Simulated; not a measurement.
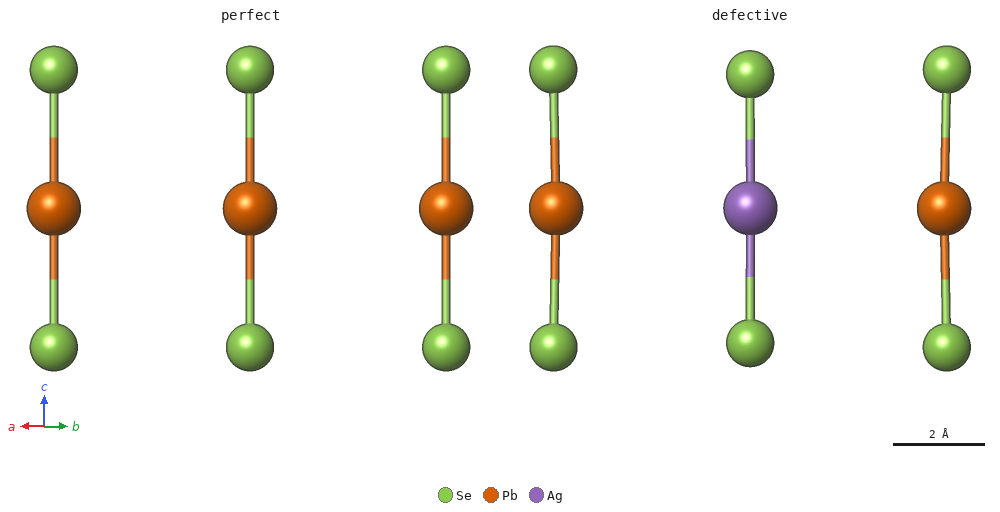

Left: perfect PbSe. Right: the same region with one point defect, after relaxing the atoms in a supercell of 64 sites. Style: ball-and-stick. Shown: the atoms within 6.0 Å of one point, in a slice 3.4 Å thick across the line of sight, along [110].

Theory: DFT, PBEsol, PAW, plane waves. (plane-wave cutoff 420 eV; k-point mesh 1 × 1 × 1; mesh shifted by (0.25, 0.25, 0.25); no spin polarisation) Fermi-Dirac smearing of 0.01 eV. A uniform background neutralises the charged cell. The axes drawn are those of the host's conventional cell.

> Which defect is it?

A lead atom is replaced by silver.

The charge state of the cell is −1.

> How does the lattice respond?

In the host the Pb atom has 6 Se at 3.05 Å; the Ag atom ends with 6 Se at 2.93 to 2.98 Å. Of the host's atoms, a selenium atom moves furthest from its site, by 0.10 Å.

Limits of the set-up: the cell is charged, on a uniform background, and energies carry no finite-size correction.

The PBEsol relaxation behind this (64 atoms in its input) took 4.7 s of wall time on one NVIDIA GB200 GPU, with 8 threads of Arm Neoverse V2. The machine was shared, so the time is rough. The program was a development build.
